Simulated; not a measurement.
Run report: Mn$_{3}$H, single-point calculation

- system: Mn$_{3}$H (Pm-3m, 4 atoms in the cell)
- method: DFT PBE, scalar-relativistic, plane waves, PAW, spin-polarised

The structure was made by swapping elements on the sites of another compound; it need not be a known phase. It belongs to a series of runs on one base structure; here: Cu3Au (L1_2) type (Pm-3m, No. 221). Figures and captions count atoms from 1; the log counts them from 0 in places.

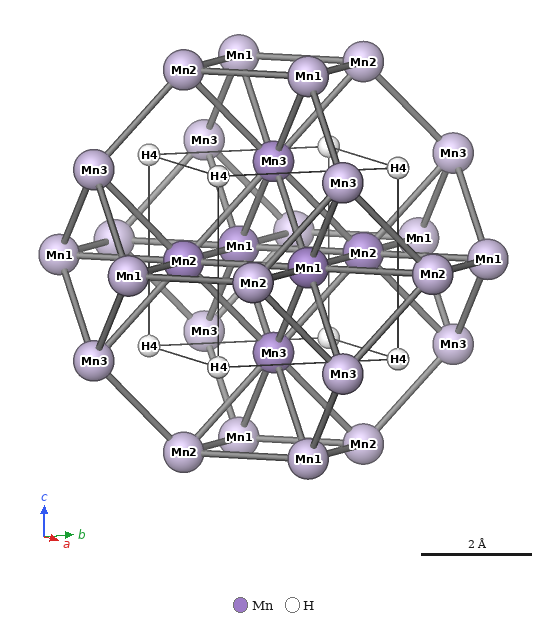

**Figure 1.** The structure as given in the input (ball-and-stick view of the cell of the calculation, seen slightly off an axis; neighbours outside the cell are drawn fainter; atoms are numbered from 1 in the order of the input).

### Input file
```yaml
crystal:
  lattice:
    - [3.5336110931, 0.0, 0.0]
    - [0.0, 3.5336110931, 0.0]
    - [0.0, 0.0, 3.5336110931]
  atoms:
    - { symbol: Mn, position: [0.0, 0.5, 0.5], spin: 4.0 }
    - { symbol: Mn, position: [0.5, 0.0, 0.5], spin: 4.0 }
    - { symbol: Mn, position: [0.5, 0.5, 0.0], spin: 4.0 }
    - { symbol: H, position: [0.0, 0.0, 0.0] }
basis:
  ecutwfc: 420
kpoints:
  mp_grid: { grid: [6, 6, 6] }
hamiltonian:
  xc: pbe
scf:
  occupations: { method: gaussian, width: 0.1 }
  lower_state_search: "off"
output:
  forces: true
  stress: true
  eigenvalues: true
  populations: true
magnetization:
  spin_polarized: true
```

Run as:
```bash
dft run input.yaml --threads 1 --pin off --max-ram 2560MiB --backend cpu --events-out ev --progress --plain --runs-dir out
```

### Output
```
Engine: dft, aarch64-unknown-linux-gnu
Pseudopotentials: kind: paw
Pseudopotential: Mn, paw, valence charge 15, recommended cutoff 420 eV (normal), Mn.paw
Pseudopotential: H, paw, valence charge 1, recommended cutoff 420 eV (normal), H.paw
Functional definition: PBE
  parameter kappa = 0.804
  parameter beta = 0.06672455060314922
  exchange = pbe_x(kappa = kappa, mu = beta*pi^2/3)
  correlation = pbe_c(beta = beta)
Crystal: 4 atoms, lattice volume = 44.122 Å³
Basis set: ecut = 420 eV, 847 PW (Γ), exchange–correlation on 48×48×48 points (8 copies of the dense FFT grid, shifted against one another)
Bands: 35, of which v1, the nominal top of the filled ones, is band 23 counted from 1 (22 counted from 0)
Symmetry: 48 space group operations
Space group: Pm-3m (ITA 221), of the structure as read, at distance tolerance 3.5e-5 Å
Magnetic group: BNS 221.92 (UNI 1594), of the structure as read, at distance tolerance 3.5e-5 Å
k-points: 20 of 216
Non-local potential: Mn, projectors of the file, l = 0: 3, l = 1: 2, l = 2: 3, l = 3: 1
Non-local potential: H, projectors of the file, l = 0: 2, l = 1: 1
PAW form: soft (Blöchl's): semilocal exchange-correlation on the pseudo side does not see the compensation charge
PAW one-centre angular grid: Mn, 590 points (default); XC on 64 Gauss nodes
PAW one-centre angular grid: H, 110 points (default); XC on 64 Gauss nodes
Initial density: superposition of atomic densities (chi_scale 0.1, normalization cell, long waves kept (reshape's long-wave potential 0.01 eV rms))
Starting moments: Σ|m| = 12 μB on 3 of 4 sites
Initial wavefunctions: pseudopotential atomic-orbital guess
Functional: x = pbe(κ = 0.804, μ = 0.2195149727645171), c = pbe(β = 0.06672455060314922)
SCF iter   1: F=—  HF=-11708.278560 eV  |F-HF|=—  |Δ(HF+E_count)|=         —  Δρ=7.42e-2 (↑4.09e-2 ↓7.42e-2)  dr2=2.00e0  dr2_m=1.19e0  M=9.774 μB ∫|m|=9.869 μB  β_m=0.30  ethr=3.10e-3  ⟨swp⟩=4.9  Hψ=4658  notcnv=0
Mixer restart at iter 1: flushing history
preconditioner: auto → Kerker (q_TF=auto, 2.747 Å⁻¹)  [metal: Δε(μ)=0.017 eV  Ē_g=7.558 eV  σ=0.100 eV  W_gap=0.09  n_scr=18 (ndim 8)  ℏωp=26.2 eV  f_vac=0.000  D(μ)=6.24/eV (n_scr^D=92)]
spin=Collinear: Kerker preconditioning applied to the charge; magnetization (m = ρ↑ − ρ↓) channel mixes plain (no charge-response kernel on spin).
spin-set hold released at iteration 1 (the charge has settled, or the pull on large starting moments outlasts its swing): the magnetisation degrees of freedom join the quasi-Newton model from the next iteration; the mixer history was flushed
SCF iter   2: F=—  HF=-11708.298987 eV  |F-HF|=—  |Δ(HF+E_count)|=   2.04e-2  Δρ=6.14e-2 (↑5.47e-2 ↓6.14e-2)  dr2=9.13e-1  dr2_m=1.28e0  M=9.218 μB ∫|m|=9.318 μB  β_m=0.65  ethr=3.10e-3  ⟨swp⟩=2.0  Hψ=2090  notcnv=0  defer=100
SCF iter   3: F=—  HF=-11708.565736 eV  |F-HF|=—  |Δ(HF+E_count)|=   2.67e-1  Δρ=3.47e-2 (↑2.16e-2 ↓3.47e-2)  dr2=2.88e-1  dr2_m=3.00e-1  M=8.429 μB ∫|m|=8.543 μB  β_m=0.82  ethr=1.98e-3  ⟨swp⟩=2.1  Hψ=2054  notcnv=0  defer=100
SCF iter   4: F=—  HF=-11708.737496 eV  |F-HF|=—  |Δ(HF+E_count)|=   1.72e-1  Δρ=2.82e-2 (↑2.82e-2 ↓1.62e-2)  dr2=6.40e-2  dr2_m=1.90e-1  M=6.751 μB ∫|m|=6.913 μB  β_m=0.91  ethr=6.26e-4  ⟨swp⟩=2.4  Hψ=2401  notcnv=0  defer=106
SCF iter   5: F=—  HF=-11708.837107 eV  |F-HF|=—  |Δ(HF+E_count)|=   9.96e-2  Δρ=2.25e-2 (↑2.25e-2 ↓1.10e-2)  dr2=5.69e-2  dr2_m=1.08e-1  M=5.743 μB ∫|m|=5.914 μB  β_m=0.96  ethr=1.39e-4  ⟨swp⟩=2.1  Hψ=1904  notcnv=0  defer=107
SCF iter   6: F=—  HF=-11708.892248 eV  |F-HF|=—  |Δ(HF+E_count)|=   5.51e-2  Δρ=1.88e-2 (↑1.88e-2 ↓1.15e-2)  dr2=3.17e-2  dr2_m=8.98e-2  M=4.645 μB ∫|m|=4.820 μB  β_m=0.12  ethr=1.24e-4  ⟨swp⟩=2.6  Hψ=2223  notcnv=0  defer=107
SCF iter   7: F=—  HF=-11708.921165 eV  |F-HF|=—  |Δ(HF+E_count)|=   2.89e-2  Δρ=1.40e-2 (↑1.40e-2 ↓1.32e-2)  dr2=2.70e-2  dr2_m=7.09e-2  M=4.189 μB ∫|m|=4.387 μB  β_m=0.70  ethr=6.89e-5  ⟨swp⟩=2.5  Hψ=2531  notcnv=0  defer=107
SCF iter   8: F=—  HF=-11708.853323 eV  |F-HF|=—  |Δ(HF+E_count)|=   6.78e-2  Δρ=1.31e-2 (↑1.31e-2 ↓1.12e-2)  dr2=6.42e-3  dr2_m=5.80e-2  M=5.380 μB ∫|m|=5.538 μB  β_m=0.85  ethr=5.87e-5  ⟨swp⟩=2.0  Hψ=2303  notcnv=0  defer=107
SCF iter   9: F=—  HF=-11708.846086 eV  |F-HF|=—  |Δ(HF+E_count)|=   7.24e-3  Δρ=1.30e-2 (↑1.30e-2 ↓1.10e-2)  dr2=6.48e-3  dr2_m=5.70e-2  M=5.492 μB ∫|m|=5.645 μB  β_m=0.93  ethr=1.40e-5  ⟨swp⟩=1.2  Hψ=1373  notcnv=0  defer=107
SCF iter  10: F=—  HF=-11708.832852 eV  |F-HF|=—  |Δ(HF+E_count)|=   1.32e-2  Δρ=1.44e-2 (↑1.44e-2 ↓1.19e-2)  dr2=7.82e-3  dr2_m=6.86e-2  M=5.711 μB ∫|m|=5.864 μB  β_m=0.12  ethr=1.40e-5  ⟨swp⟩=1.5  Hψ=1595  notcnv=0  defer=107
SCF iter  11: F=—  HF=-11708.842225 eV  |F-HF|=—  |Δ(HF+E_count)|=   9.37e-3  Δρ=1.29e-2 (↑1.29e-2 ↓1.14e-2)  dr2=9.00e-3  dr2_m=5.71e-2  M=5.479 μB ∫|m|=5.617 μB  β_m=0.07  ethr=1.40e-5  ⟨swp⟩=2.4  Hψ=2082  notcnv=0  defer=107
SCF iter  12: F=—  HF=-11708.873013 eV  |F-HF|=—  |Δ(HF+E_count)|=   3.08e-2  Δρ=1.19e-2 (↑1.19e-2 ↓1.08e-2)  dr2=1.77e-3  dr2_m=5.17e-2  M=4.969 μB ∫|m|=5.127 μB  β_m=0.16  ethr=1.40e-5  ⟨swp⟩=2.2  Hψ=2504  notcnv=0  defer=107
SCF iter  13: F=—  HF=-11708.950512 eV  |F-HF|=—  |Δ(HF+E_count)|=   7.75e-2  Δρ=8.81e-3 (↑7.84e-3 ↓8.81e-3)  dr2=1.51e-2  dr2_m=2.60e-2  M=3.616 μB ∫|m|=3.782 μB  β_m=0.18  ethr=3.85e-6  ⟨swp⟩=2.5  Hψ=2724  notcnv=0  defer=108
SCF iter  14: F=—  HF=-11708.777346 eV  |F-HF|=—  |Δ(HF+E_count)|=   1.73e-1  Δρ=3.83e-2 (↑3.83e-2 ↓2.31e-2)  dr2=1.03e-1  dr2_m=3.40e-1  M=1.886 μB ∫|m|=2.021 μB  β_m=0.64  ethr=3.85e-6  ⟨swp⟩=2.8  Hψ=3286  notcnv=0  defer=114  recentre
SCF iter  15: F=—  HF=-11708.753214 eV  |F-HF|=—  |Δ(HF+E_count)|=   2.41e-2  Δρ=3.67e-2 (↑3.67e-2 ↓2.48e-2)  dr2=7.63e-2  dr2_m=3.42e-1  M=1.776 μB ∫|m|=1.915 μB  β_m=0.51  ethr=3.85e-6  ⟨swp⟩=2.1  Hψ=2354  notcnv=0  defer=114
SCF iter  16: F=—  HF=-11708.958108 eV  |F-HF|=—  |Δ(HF+E_count)|=   2.05e-1  Δρ=1.18e-2 (↑1.18e-2 ↓9.72e-3)  dr2=4.30e-3  dr2_m=4.32e-2  M=3.148 μB ∫|m|=3.281 μB  β_m=0.91  ethr=3.85e-6  ⟨swp⟩=2.8  Hψ=2889  notcnv=0  defer=114
SCF iter  17: F=—  HF=-11708.936899 eV  |F-HF|=—  |Δ(HF+E_count)|=   2.12e-2  Δρ=1.40e-2 (↑1.40e-2 ↓1.16e-2)  dr2=2.73e-3  dr2_m=6.61e-2  M=3.841 μB ∫|m|=4.012 μB  β_m=0.49  ethr=3.85e-6  ⟨swp⟩=2.1  Hψ=2691  notcnv=0  defer=114
SCF iter  18: F=—  HF=-11708.957372 eV  |F-HF|=—  |Δ(HF+E_count)|=   2.05e-2  Δρ=1.68e-2 (↑1.68e-2 ↓1.06e-2)  dr2=1.42e-2  dr2_m=7.26e-2  M=3.053 μB ∫|m|=3.170 μB  β_m=0.73  ethr=3.85e-6  ⟨swp⟩=2.6  Hψ=2855  notcnv=0  defer=114
SCF iter  19: F=—  HF=-11708.974907 eV  |F-HF|=—  |Δ(HF+E_count)|=   1.75e-2  Δρ=5.52e-3 (↑5.52e-3 ↓2.74e-3)  dr2=2.63e-3  dr2_m=5.92e-3  M=3.231 μB ∫|m|=3.364 μB  β_m=0.87  ethr=3.85e-6  ⟨swp⟩=2.1  Hψ=2453  notcnv=0  defer=114
SCF iter  20: F=—  HF=-11708.975451 eV  |F-HF|=—  |Δ(HF+E_count)|=   5.44e-4  Δρ=5.27e-3 (↑5.27e-3 ↓2.82e-3)  dr2=3.03e-3  dr2_m=5.60e-3  M=3.207 μB ∫|m|=3.335 μB  β_m=0.93  ethr=3.85e-6  ⟨swp⟩=2.4  Hψ=2070  notcnv=0  defer=114
SCF iter  21: F=—  HF=-11708.975092 eV  |F-HF|=—  |Δ(HF+E_count)|=   3.59e-4  Δρ=3.10e-3 (↑3.10e-3 ↓3.00e-3)  dr2=7.98e-5  dr2_m=3.71e-3  M=3.358 μB ∫|m|=3.500 μB  β_m=0.97  ethr=3.85e-6  ⟨swp⟩=2.3  Hψ=2224  notcnv=0  defer=114
SCF iter  22: F=—  HF=-11708.975282 eV  |F-HF|=—  |Δ(HF+E_count)|=   1.91e-4  Δρ=3.09e-3 (↑3.09e-3 ↓2.88e-3)  dr2=4.31e-5  dr2_m=3.59e-3  M=3.354 μB ∫|m|=3.496 μB  β_m=0.98  ethr=1.74e-7  ⟨swp⟩=1.9  Hψ=1704  notcnv=0  defer=114
SCF iter  23: F=—  HF=-11708.976472 eV  |F-HF|=—  |Δ(HF+E_count)|=   1.19e-3  Δρ=1.48e-3 (↑1.41e-3 ↓1.48e-3)  dr2=1.84e-5  dr2_m=8.37e-4  M=3.314 μB ∫|m|=3.450 μB  β_m=0.99  ethr=9.37e-8  ⟨swp⟩=2.5  Hψ=2290  notcnv=0  defer=114
SCF iter  24: F=—  HF=-11708.976829 eV  |F-HF|=—  |Δ(HF+E_count)|=   3.57e-4  Δρ=1.51e-4 (↑1.51e-4 ↓1.35e-4)  dr2=1.74e-6  dr2_m=6.75e-6  M=3.276 μB ∫|m|=3.408 μB  β_m=1.00  ethr=4.00e-8  ⟨swp⟩=2.6  Hψ=2251  notcnv=0  defer=114
SCF iter  25: F=—  HF=-11708.976824 eV  |F-HF|=—  |Δ(HF+E_count)|=   5.61e-6  Δρ=1.18e-4 (↑1.14e-4 ↓1.18e-4)  dr2=5.40e-8  dr2_m=5.42e-6  M=3.278 μB ∫|m|=3.410 μB  β_m=1.00  ethr=2.17e-10  ⟨swp⟩=7.8  Hψ=6353  notcnv=0
iter 26 did not close the SCF: its close was put off for a magnetic moment that had not settled (scf_convergence_deferred on its scf_iter line)
SCF iter  26: F=-11708.976826 eV  HF=-11708.976826 eV  |F-HF|=7.16e-9  |Δ(HF+E_count)|=   2.26e-6  Δρ=1.94e-5 (↑1.94e-5 ↓6.84e-6)  dr2=3.69e-8  dr2_m=5.88e-8  M=3.275 μB ∫|m|=3.406 μB  β_m=1.00  ethr=1.17e-10  ⟨swp⟩=5.0  Hψ=5548  notcnv=0
SCF iter  27: F=-11708.976826 eV  HF=-11708.976826 eV  |F-HF|=9.05e-9  |Δ(HF+E_count)|=   2.95e-8  Δρ=8.47e-6 (↑8.47e-6 ↓1.92e-6)  dr2=1.23e-8  dr2_m=5.06e-9  M=3.275 μB ∫|m|=3.406 μB  ethr=8.03e-11  ⟨swp⟩=2.2  Hψ=4302  notcnv=0
SCF 1 converged in 27 iterations: F = -11708.976826 eV  dr2 = 1.23e-8
  greatest PAW one-centre occupation: 1.000 electrons in one spin orbital (limit 2), on the Mn atom at site 2 (counted from 0), in its partial waves of l = 0
```

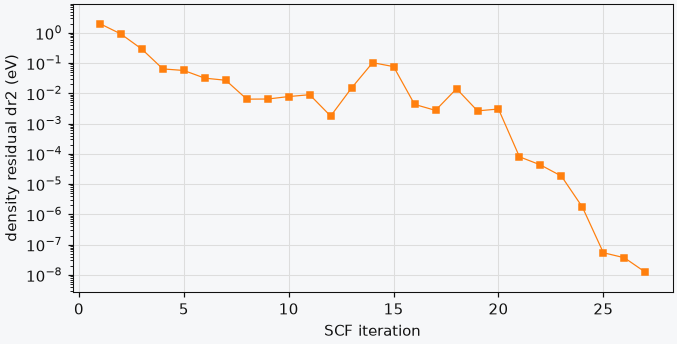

**Figure 2.** Convergence of the self-consistent field: density residual dr2 against the SCF iteration. The residual falls unevenly and jumps up by a factor of two or more 3 times on the way down.

```
SCF converged after 27 iterations
Magnetization: 3.2749 μB (24.6374 up, 21.3626 down)
Absolute magnetization: 3.4060 μB (∫|ρ↑−ρ↓|, with the PAW one-centre terms)
Spin contamination: 0.0660 ħ² per cell (⟨S²⟩ above its minimum at these occupations)
Per-site moments (μB) at R_I (Å): [(1.0784370108281158, 1.0306891509778955), (1.0784370108281167, 1.0306891509778955), (1.0784370108281172, 1.0306891509778955), (-0.03962968016899923, 1.0306891509778955)]
Free energy (F): -11708.976826 eV
Harris-Foulkes:  -11708.976826 eV  (|F-HF|=9.05e-9)
Internal energy: -11708.948182 eV  (E = F + TS)
E sigma→0 (E₀):  -11708.962504 eV
Entropy (-TS):   -0.028644 eV (-7.161 meV/atom)
Fermi energy:    14.592048 eV
--- Per-component energies (eV) ---
  E_band       = -709.995689
  E_kinetic    = 927.134336
  E_local      = -5970.488079  (includes V_loc(G=0)·N_el)
  E_nonlocal   = 722.796432
  E_hartree    = 2475.445526
  E_xc         = -348.814242
  E_vxc        = -446.659792  (∫ρ·V_xc dr)
  E_paw        = -3897.881186  (= ΣΔE_a)
  E_vpaw       = -893.667198  (= ΣTr[D̂ρ^β])
  E_aug_tail   = -0.000789  (compensation charges beyond the density's cutoff)
  E_ewald      = -5617.140180
  E_smearing   = -0.028644  (= −TS)
  E_closure    = -0.000000  (closes the sum)
  Σ components = -11708.976826   (vs F -11708.976826, Δ=0.00e0)
--- Forces (eV/Å), atoms counted from 1 ---
  atom   1  Mn     0.00000000     0.00000000    -0.00000000
  atom   2  Mn     0.00000000    -0.00000000    -0.00000000
  atom   3  Mn     0.00000000    -0.00000000     0.00000000
  atom   4  H     -0.00000000    -0.00000000     0.00000000
  max |Σ_I F_I| component: 9.15e-29 eV/Å
--- Stress (GPa, compression-positive) ---
      -19.681148       0.000000       0.000000
       -0.000000     -19.681148       0.000000
        0.000000       0.000000     -19.681148
  P = ⅓ Tr σ = -19.6811 GPa (-196.811 kbar)
--- Band table (eV; the first three rows and the last of 40) ---
  k-point 0 ↑: bands = ["-65.0962", "-64.9588", "-64.9588", "-33.9997", "-33.9997", "-33.9997", "-33.7317", "-33.7317", "-33.7317", "-33.5376", "-33.5376", "-33.5376", "6.0598", "9.3467", "11.5210", "11.5210", "11.5210", "11.5476", "11.5476", "14.2018", "14.2018", "14.2018", "14.9533", "14.9533", "15.8334", "16.3059", "16.3059", "16.3059", "18.0535", "18.5181", "18.5181", "18.5181", "25.2673", "25.2673", "29.7221"]
  k-point 1 ↑: bands = ["-65.0880", "-64.9669", "-64.9587", "-33.9822", "-33.9822", "-33.9722", "-33.7372", "-33.7372", "-33.7335", "-33.5702", "-33.5499", "-33.5499", "6.4040", "9.5307", "11.5049", "11.6057", "11.6615", "11.6615", "11.7943", "14.0734", "14.0734", "14.0929", "14.7336", "14.9539", "15.6012", "15.6012", "15.6479", "16.1623", "16.3064", "19.2589", "19.5388", "19.5388", "25.1987", "26.7082", "28.1965"]
  k-point 2 ↑: bands = ["-65.0671", "-64.9877", "-64.9586", "-33.9402", "-33.9402", "-33.8965", "-33.7549", "-33.7549", "-33.7372", "-33.6561", "-33.5751", "-33.5751", "7.3584", "9.8074", "11.2069", "11.8010", "12.0491", "12.0491", "12.4161", "13.6952", "13.6952", "13.8492", "14.2098", "14.4372", "14.7471", "14.7471", "14.8810", "15.2201", "16.3072", "19.1094", "21.4296", "21.4296", "25.0293", "26.3785", "26.3785"]
  k-point 19 ↓: bands = ["-63.7709", "-63.7709", "-63.7709", "-33.0262", "-32.7429", "-32.7429", "-32.7429", "-32.3961", "-32.3961", "-32.3279", "-32.3279", "-32.3279", "9.1022", "11.5426", "11.5426", "11.5426", "13.9618", "13.9618", "13.9618", "15.1571", "15.5729", "15.5729", "15.5729", "16.0024", "16.0024", "16.0024", "16.1287", "16.1287", "16.8401", "16.8401", "16.8401", "16.8556", "22.7624", "22.7624", "22.7624"]
--- Löwdin populations: 4 sites ---
  site symbol       q [e]    m [muB]
     0     Mn     14.8109     1.1316
     1     Mn     14.8109     1.1316
     2     Mn     14.8109     1.1316
     3      H      1.0873    -0.0536
  spilling = 0.010433 (of n_electrons = 46.000000)
```

### File populations.tsv
```
# site	symbol	l	j	q_up	q_dn
# orbitals = lowdin
# n_electrons = 46.000000
# spilling = 0.010433
0	Mn	0_3S	-	0.999110	0.999145
0	Mn	0_4S	-	0.411549	0.416969
0	Mn	1_3P	-	2.997530	2.997171
0	Mn	2_3D	-	3.563055	2.426404
1	Mn	0_3S	-	0.999110	0.999145
1	Mn	0_4S	-	0.411549	0.416969
1	Mn	1_3P	-	2.997530	2.997171
1	Mn	2_3D	-	3.563055	2.426404
2	Mn	0_3S	-	0.999110	0.999145
2	Mn	0_4S	-	0.411549	0.416969
2	Mn	1_3P	-	2.997530	2.997171
2	Mn	2_3D	-	3.563055	2.426404
3	H	0_1S	-	0.516828	0.570462
```

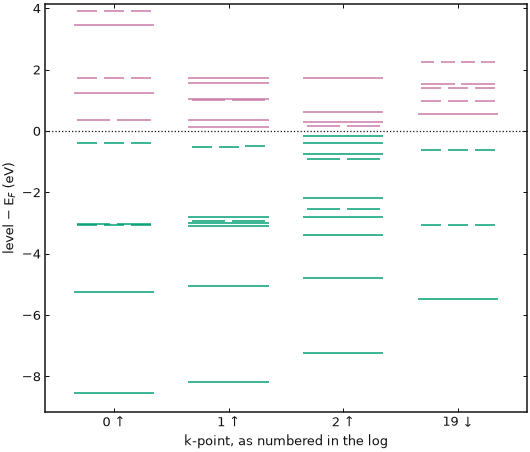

**Figure 3.** Kohn–Sham levels near the Fermi level (dotted) at the few k-points that the log prints; levels within 0.02 eV of each other stand side by side. The system is metallic on the full mesh.

### Summary

```tsv
quantity	value
outcome	converged
space group (tolerance 0.01 Å)	Pm-3m (221)
electrons treated	46
free energy	−11708.9768 eV
Fermi energy	14.592 eV
gap on the k-point mesh	none (metallic)
net moment of the cell	3.27 μB
integrated absolute moment	3.41 μB
pressure	−19.68 GPa
largest force (length of the vector)	under 0.001 eV/Å
hardware	1 thread of Arm Neoverse V2, 24 GiB of memory available, shared host
wall time	7.3 s
peak memory	0.31 GiB
```

### Remarks

The cell is under a tension of 19.7 GPa at this level, so it is not at its equilibrium volume.
